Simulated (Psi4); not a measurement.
## Single-point calculation, with input and output: SnNH5

SnNH5, SMILES [NH2][SnH3], computed with PBE/def2-TZVP, RKS, core potentials def2 (Psi4 1.11).

The geometry comes from this level: PBE0-D4/def2-TZVP.

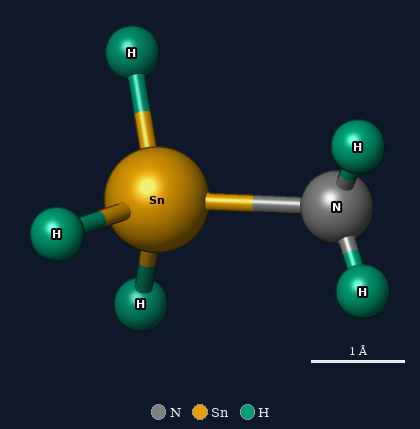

The input geometry (ball-and-stick view, seen at a tilt). Sticks mark near contacts. Bond lengths as drawn: H–N 1.01 Å, H–Sn 1.70 to 1.72 Å and N–Sn 2.03 Å.

The input (h5nsn.dat)
```
memory 1600 mb

molecule geom {
  0 1
  N     -0.499600    -1.183300     0.116600
  Sn     0.136800     0.730400    -0.135600
  H     -0.001800    -1.844500    -0.466500
  H     -0.413700    -1.504900     1.072700
  H     -0.115800     1.092800    -1.781700
  H     -0.836300     1.684400     0.888000
  H      1.791700     0.957100     0.260900
  units angstrom
  symmetry c1
}

set {
  basis def2-TZVP
  scf_type df
  guess core
}

E, wfn = energy('pbe', return_wfn=True)
```

Machine: 1 thread of Intel Xeon @ 2.50GHz (Skylake/Cascade Lake), 64 GiB of memory available, shared host.

Command:
```bash
psi4 h5nsn.dat h5nsn.out -n 1
```

Log
```
Psi4 1.11 release

   => Loading Basis Set <=

    Name: DEF2-TZVP
    Role: ORBITAL
    Keyword: BASIS

    !!!  WARNING: ECP capability is in beta. Please check occupations closely.  !!!

         ---------------------------------------------------------
                                   SCF
                              RKS Reference
                        1 Threads,   1525 MiB Core
         ---------------------------------------------------------

  ==> Geometry <==

    Molecular point group: c1
    Full point group: C1

    Geometry (in Angstrom), charge = 0, multiplicity = 1:

       Center              X                  Y                   Z               Mass
    ------------   -----------------  -----------------  -----------------  -----------------
         N           -0.570377260186    -1.697136052746     0.222057925430    14.003074004430
         SN           0.066022739814     0.216563947254    -0.030142074570   119.902201630000
         H           -0.072577260186    -2.358336052746    -0.361042074570     1.007825032230
         H           -0.484477260186    -2.018736052746     1.178157925430     1.007825032230
         H           -0.186577260186     0.578963947254    -1.676242074570     1.007825032230
         H           -0.907077260186     1.170563947254     0.993457925430     1.007825032230
         H            1.720922739814     0.443263947254     0.366357925430     1.007825032230

  Running in c1 symmetry.

  Rotational constants: A =      1.75336  B =      0.24908  C =      0.24503 [cm^-1]
  Rotational constants: A =  52564.54312  B =   7467.29527  C =   7345.79383 [MHz]
  Nuclear repulsion =   82.274392682465674

  Charge       = 0
  Multiplicity = 1
  Electrons    = 34
  Nalpha       = 17
  Nbeta        = 17

  ==> Algorithm <==

  SCF Algorithm Type is DF.
  DIIS enabled.
  MOM disabled.
  Fractional occupation disabled.
  Guess Type is CORE.
  Energy threshold   = 1.00e-06
  Density threshold  = 1.00e-06
  Integral threshold = 1.00e-12

  ==> Primary Basis <==

  Basis Set: DEF2-TZVP
    Blend: DEF2-TZVP
    Number of shells: 47
    Number of basis functions: 111
    Number of Cartesian functions: 125
    Spherical Harmonics?: true
    Max angular momentum: 3

  Core potential: DEF2-TZVP
    Number of shells: 4
    Number of ECP primitives: 18
    Number of ECP core electrons: 28
    Max angular momentum: 3

  ==> DFT Potential <==

   => LibXC <=

    Version 7.1.2

   => Composite Functional: PBE <=

    PBE GGA Exchange-Correlation Functional

    Deriv               =              1
    GGA                 =           TRUE
    Meta                =          FALSE

    Exchange Hybrid     =          FALSE
    MP2 Hybrid          =          FALSE

   => Exchange Functionals <=

    1.0000     XC_GGA_X_PBE

   => Correlation Functionals <=

    1.0000     XC_GGA_C_PBE

   => LibXC Density Thresholds  <==

    XC_GGA_C_PBE:  1.00E-12
    XC_GGA_X_PBE:  1.00E-15

   => Molecular Quadrature <=

    Radial Scheme          =       TREUTLER
    Pruning Scheme         =           NONE
    Nuclear Scheme         =       TREUTLER

    Blocking Scheme        =         OCTREE
    BS radius alpha        =              1
    Pruning alpha          =              1
    Radial Points          =             75
    Spherical Points       =            302
    Total Points           =         152893
    Total Blocks           =           1200
    Max Points             =            256
    Max Functions          =            111
    Weights Tolerance      =       1.00E-15

   => Loading Basis Set <=

    Name: (DEF2-TZVP AUX)
    Role: JKFIT
    Keyword: DF_BASIS_SCF

  ==> Integral Setup <==

  DFHelper Memory: AOs need 0.039 GiB; user supplied 0.719 GiB.
  SCF_SUBTYPE=INCORE selected. In-core MEM_DF algorithm will be used.
  Using in-core AOs.

  ==> MemDFJK: Density-Fitted J/K Matrices <==

    J tasked:                   Yes
    K tasked:                    No
    wK tasked:                   No
    Memory [MiB]:               736
    Algorithm:                 Core
    Schwarz Cutoff:           1E-12
    Mask sparsity (%):       0.3084
    Fitting Condition:        1E-10

   => Auxiliary Basis Set <=

  Basis Set: (DEF2-TZVP AUX)
    Blend: DEF2-UNIVERSAL-JKFIT
    Number of shells: 101
    Number of basis functions: 385
    Number of Cartesian functions: 502
    Spherical Harmonics?: true
    Max angular momentum: 5

  Cached 100.0% of DFT collocation blocks in 0.399 [GiB].

  Minimum eigenvalue in the overlap matrix is 2.2761656021E-03.
  Reciprocal condition number of the overlap matrix is 3.6845890617E-04.
    Using symmetric orthogonalization.

  ==> Pre-Iterations <==

  SCF Guess: Core (One-Electron) Hamiltonian.

   -------------------------------------------------------
    Irrep   Nso     Nmo     Nalpha   Nbeta   Ndocc  Nsocc
   -------------------------------------------------------
     A        111     111      17      17      17       0
   -------------------------------------------------------
    Total     111     111      17      17      17       0
   -------------------------------------------------------

  ==> Iterations <==

                           Total Energy        Delta E     RMS |[F,P]|

   @DF-RKS iter   1:  -200.00969103972704   -2.00010e+02   7.91309e-02 DIIS/ADIIS
   @DF-RKS iter   2:   -19.37364944891009    1.80636e+02   1.12130e-01 ADIIS
   @DF-RKS iter   3:  -236.83923503360006   -2.17466e+02   7.16801e-02 DIIS/ADIIS
   @DF-RKS iter   4:  -260.08482261325702   -2.32456e+01   4.15279e-02 DIIS/ADIIS
   @DF-RKS iter   5:  -252.55467752894651    7.53015e+00   3.37558e-02 DIIS/ADIIS
   @DF-RKS iter   6:  -265.92731832619643   -1.33726e+01   2.44870e-02 DIIS/ADIIS
   @DF-RKS iter   7:  -271.33526107225811   -5.40794e+00   1.13044e-02 DIIS/ADIIS
   @DF-RKS iter   8:  -271.77624525480456   -4.40984e-01   4.72987e-03 DIIS/ADIIS
   @DF-RKS iter   9:  -271.89302949783598   -1.16784e-01   3.92422e-03 DIIS/ADIIS
   @DF-RKS iter  10:  -271.95454184513198   -6.15123e-02   1.78079e-03 DIIS/ADIIS
   @DF-RKS iter  11:  -271.97643179137560   -2.18899e-02   2.59672e-04 DIIS/ADIIS
   @DF-RKS iter  12:  -271.97682417851797   -3.92387e-04   3.71841e-05 DIIS
   @DF-RKS iter  13:  -271.97683524966550   -1.10711e-05   1.63809e-05 DIIS
   @DF-RKS iter  14:  -271.97683720988999   -1.96022e-06   1.52215e-06 DIIS
   @DF-RKS iter  15:  -271.97683722146894   -1.15789e-08   7.73537e-07 DIIS
  Energy and wave function converged.

  ==> Post-Iterations <==

   Electrons on quadrature grid:
      Ntotal   =   34.0000000691 ; deviation = 6.913e-08

    Orbital Energies [Eh]
    ---------------------

    Doubly Occupied:

       1A    -13.961325     2A     -4.888570     3A     -3.269037
       4A     -3.268926     5A     -3.268260     6A     -0.938813
       7A     -0.935032     8A     -0.934132     9A     -0.930616
      10A     -0.930484    11A     -0.748347    12A     -0.467894
      13A     -0.420924    14A     -0.319747    15A     -0.288871
      16A     -0.288426    17A     -0.212921

    Virtual:

      18A     -0.034576    19A     -0.006374    20A      0.016617
      21A      0.027285    22A      0.050019    23A      0.065204
      24A      0.078529    25A      0.106795    26A      0.122395
      27A      0.154039    28A      0.162271    29A      0.206129
      30A      0.267120    31A      0.271585    32A      0.291611
      33A      0.339783    34A      0.348949    35A      0.365577
      36A      0.383604    37A      0.434786    38A      0.447069
      39A      0.480543    40A      0.521317    41A      0.559249
      42A      0.617116    43A      0.624601    44A      0.628885
      45A      0.657759    46A      0.677387    47A      0.684027
      48A      0.831740    49A      0.848940    50A      0.915736
      51A      0.948545    52A      1.017366    53A      1.022823
      54A      1.056461    55A      1.089790    56A      1.101057
      57A      1.126663    58A      1.160946    59A      1.305934
      60A      1.325686    61A      1.459447    62A      1.587426
      63A      1.594314    64A      1.607767    65A      1.624072
      66A      1.649410    67A      1.682268    68A      1.693360
      69A      1.870052    70A      1.878284    71A      1.934497
      72A      1.948475    73A      2.015629    74A      2.066590
      75A      2.134573    76A      2.181636    77A      2.188073
      78A      2.256613    79A      2.295977    80A      2.328811
      81A      2.334514    82A      2.376658    83A      2.391063
      84A      2.417269    85A      2.448711    86A      2.490257
      87A      2.549487    88A      2.678059    89A      2.724473
      90A      2.725711    91A      3.046170    92A      3.093299
      93A      3.538998    94A      3.906628    95A      4.019532
      96A      4.160502    97A      4.219743    98A      4.257687
      99A      4.553798   100A      4.617556   101A      4.641340
     102A      4.793035   103A      4.954688   104A      5.259363
     105A      5.546647   106A     31.273792   107A     36.273372
     108A     36.748903   109A     36.761514   110A     36.888832
     111A    113.503246

    Final Occupation by Irrep:
              A
    DOCC [    17 ]
    NA   [    17 ]
    NB   [    17 ]

  @DF-RKS Final Energy:  -271.97683722146894

   => Energetics <=

    Nuclear Repulsion Energy =             82.2743926824656739
    One-Electron Energy =                -617.5892150701156424
    Two-Electron Energy =                 290.0574829687901683
    DFT Exchange-Correlation Energy =     -26.7194978026090944
    Empirical Dispersion Energy =           0.0000000000000000
    VV10 Nonlocal Energy =                  0.0000000000000000
    Total Energy =                       -271.9768372214689407

Computation Completed

Properties will be evaluated at   0.000000,   0.000000,   0.000000 [a0]

Properties computed using the SCF density matrix

 Multipole Moments:

 ------------------------------------------------------------------------------------
     Multipole            Electronic (a.u.)      Nuclear  (a.u.)        Total (a.u.)
 ------------------------------------------------------------------------------------

 L = 1.  Multiply by 2.5417464519 to convert [e a0] to [Debye]
 Dipole X            :          5.0390974           -4.6674853            0.3716121
 Dipole Y            :         17.4170494          -17.5741238           -0.1570744
 Dipole Z            :         -2.4964042            2.6304411            0.1340369
 Magnitude           :                                                    0.4251280

 ------------------------------------------------------------------------------------

	total time  =         10 seconds =       0.17 minutes

    Psi4 run time: 0:00:10.17
```

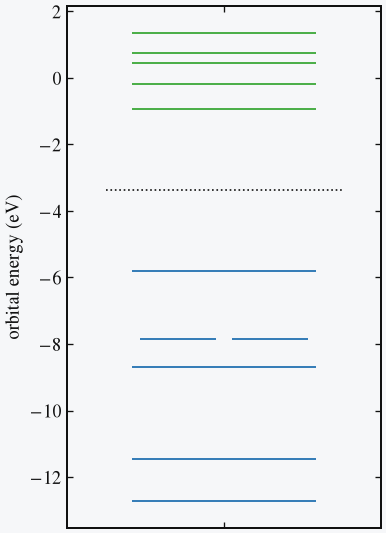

Orbital energies near the frontier; the dotted line parts filled from empty levels, and levels within 0.02 eV of each other stand side by side. Highest filled −5.79 eV, lowest empty −0.94 eV, 4.85 eV apart.

Summary

| quantity | value |
| --- | --- |
| outcome | converged |
| total energy | −271.976837 hartree |
| basis functions | 111 |
| HOMO | −5.79 eV |
| LUMO | −0.94 eV |
| dipole moment | 1.08 D |
| wall time | 12 s |
| peak memory | 0.65 GiB |
